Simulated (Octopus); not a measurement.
# A workflow on CdClF (SMILES [F][Cd][Cl])

Aim: energy and forces (PBE), then energy and gradient (PBE), then energy and forces (PBE), then energy and gradient (PBE), then energy and forces (PBE) of CdClF. The setting varied is the box margin. 

Program for the calculation: Octopus 16.4.

3 further runs of the same task are left out: 3 set aside as unsound or not needed.

**1. Starting point**

The species is CdClF (3 atoms), meant as a singlet with charge 0. SMILES: `[F][Cd][Cl]`. The shape is that of a PBE0-D4/def2-TZVP optimisation.

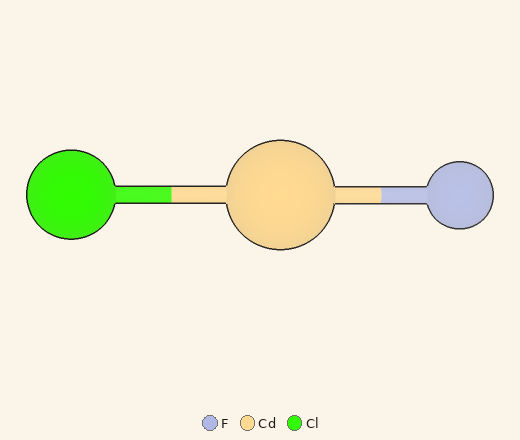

The structure, seen from a chosen angle (fluorine light blue, cadmium orange, chlorine green).

**2. Energy and forces at PBE (scalar, in the pseudopotentials, sg15 potentials, box margin 3.5 angstrom, extra states 0, grid spacing 0.17 angstrom, mix field default) (run 4)**

The input, geometry.xyz:

```xyz
3

F     -0.471367     1.981133    -0.049900
Cd    -0.024867     0.104733    -0.002600
Cl     0.496233    -2.085867     0.052500
```

Run with:

```console
$ OMP_NUM_THREADS=1 octopus > gs.log
```

The log of the run:

```text
Version                : 16.4
[... 126 lines left out ...]
** Warning:
[... 13 lines left out ...]
** Warning:
[... 11 lines left out ...]
Converged eigenvectors: 0
#  State  Eigenvalue [eV]  Occupation    Error
[... 9 lines left out ...]
Converged eigenvectors: 0
#  State  Eigenvalue [eV]  Occupation    Error
[... 64 lines left out ...]
Converged eigenvectors: 0
#  State  Eigenvalue [eV]  Occupation    Error
[... 9 lines left out ...]
Converged eigenvectors: 0
#  State  Eigenvalue [eV]  Occupation    Error
[... 6 lines left out ...]
Info: SCF converged in   22 iterations
** Warning:
**   Some of the states are not fully converged!
[... 1 line left out ...]
Octopus emitted 3 warnings.
```

Run time: 14 s. Hardware: 1 thread of Intel Xeon 6975P-C (Granite Rapids), shared host; peak memory 0.094 GiB.

**3. Energy and gradient at PBE (scalar, in the pseudopotentials, sg15 potentials, box margin 4 angstrom, extra states 0, grid spacing 0.170025 angstrom, mix field default) (run 5)**

geometry.xyz is that of step 2.

Run with:

```console
$ OMP_NUM_THREADS=1 octopus > gs.log
```

The log of the run:

```text
Version                : 16.4
[... 126 lines left out ...]
** Warning:
[... 13 lines left out ...]
** Warning:
[... 11 lines left out ...]
Converged eigenvectors: 0
#  State  Eigenvalue [eV]  Occupation    Error
[... 9 lines left out ...]
Converged eigenvectors: 0
#  State  Eigenvalue [eV]  Occupation    Error
[... 85 lines left out ...]
Converged eigenvectors: 0
#  State  Eigenvalue [eV]  Occupation    Error
[... 9 lines left out ...]
Converged eigenvectors: 0
#  State  Eigenvalue [eV]  Occupation    Error
[... 6 lines left out ...]
Info: SCF converged in   29 iterations
** Warning:
**   Some of the states are not fully converged!
[... 1 line left out ...]
Octopus emitted 3 warnings.
```

Wall time 23 s (1 thread of Intel Xeon 6975P-C (Granite Rapids), shared host); peak memory 0.11 GiB.

Runs 6 to 7 aren't shown in full; the table further down has their settings and results.

**4. Energy and forces at PBE (scalar, in the pseudopotentials, sg15 potentials, box margin 7 angstrom, extra states 0, grid spacing 0.17 angstrom, mix field default) (run 8)**

geometry.xyz is that of step 3.

Run with:

```console
$ OMP_NUM_THREADS=1 octopus > gs.log
```

The log of the run:

```text
Version                : 16.4
[... 135 lines left out ...]
** Warning:
[... 11 lines left out ...]
Converged eigenvectors: 0
#  State  Eigenvalue [eV]  Occupation    Error
[... 9 lines left out ...]
Converged eigenvectors: 0
#  State  Eigenvalue [eV]  Occupation    Error
[... 76 lines left out ...]
Converged eigenvectors: 0
#  State  Eigenvalue [eV]  Occupation    Error
[... 9 lines left out ...]
Converged eigenvectors: 0
#  State  Eigenvalue [eV]  Occupation    Error
[... 6 lines left out ...]
Info: SCF converged in   26 iterations
** Warning:
**   Some of the states are not fully converged!
[... 1 line left out ...]
Octopus emitted 2 warnings.
```

Run time: 2.2 min. Hardware: 1 thread of Intel Xeon 6975P-C (Granite Rapids), shared host; peak memory 0.35 GiB.

**5. Overview of the runs**

```csv
run,level,box margin,grid spacing,energy (Eh),dipole moment (D),HOMO energy (eV),wall time
4,"PBE (scalar, in the pseudopotentials, sg15 potentials, box margin 3.5 angstrom, extra states 0, grid spacing 0.17 angstrom, mix field default)",3.5,0.17,-194.467549,0.59,-7.66,14 s
5,"PBE (scalar, in the pseudopotentials, sg15 potentials, box margin 4 angstrom, extra states 0, grid spacing 0.170025 angstrom, mix field default)",4,0.170025,-194.470130,0.56,-7.74,23 s
6,"PBE (scalar, in the pseudopotentials, sg15 potentials, box margin 5 angstrom, extra states 0, grid spacing 0.17 angstrom, mix field default)",5,0.17,-194.470792,0.54,-7.77,53 s
7,"PBE (scalar, in the pseudopotentials, sg15 potentials, box margin 6 angstrom, extra states 0, grid spacing 0.17 angstrom, mix field default)",6,0.17,-194.470827,0.54,-7.78,74 s
8,"PBE (scalar, in the pseudopotentials, sg15 potentials, box margin 7 angstrom, extra states 0, grid spacing 0.17 angstrom, mix field default)",7,0.17,-194.470828,0.54,-7.78,2.2 min
```

Convergence of the total energy of singlet CdClF with the box margin, against the last point:

```csv
box margin,from the last (mEh),wall time
3.5 Å,+3.280,14 s
4 Å,+0.698,23 s
5 Å,+0.036,53 s
6 Å,+0.002,74 s
7 Å,+0.000,2.2 min
```

Convergence of the dipole moment of singlet CdClF with the box margin, against the last point:

```csv
box margin,from the last (D),wall time
3.5 Å,+0.0458,14 s
4 Å,+0.0155,23 s
5 Å,+0.0015,53 s
6 Å,+0.0001,74 s
7 Å,+0.0000,2.2 min
```

**6. Results**

| quantity | value |
| --- | --- |
| run 8, PBE: total energy | -194.47083 Eh |
| run 8, PBE: dipole moment | 0.54 D |
| run 8, PBE: HOMO energy | -7.78 eV |

For the total energy of singlet CdClF to stay within 2 mEh of the last point, 4 Å is the first point of the series from which all later ones do (23 s against 2.2 min). For the total energy of singlet CdClF to stay within 0.5 mEh of the last point, 5 Å is the first point of the series from which all later ones do (53 s against 2.2 min). For the dipole moment of singlet CdClF to stay within 0.02 D of the last point, 4 Å is the first point of the series from which all later ones do (23 s against 2.2 min). For the dipole moment of singlet CdClF to stay within 0.005 D of the last point, 5 Å is the first point of the series from which all later ones do (53 s against 2.2 min). Over the runs the total energy spans 0.089 eV. All runs together took 4.9 min, the longest 2.2 min.
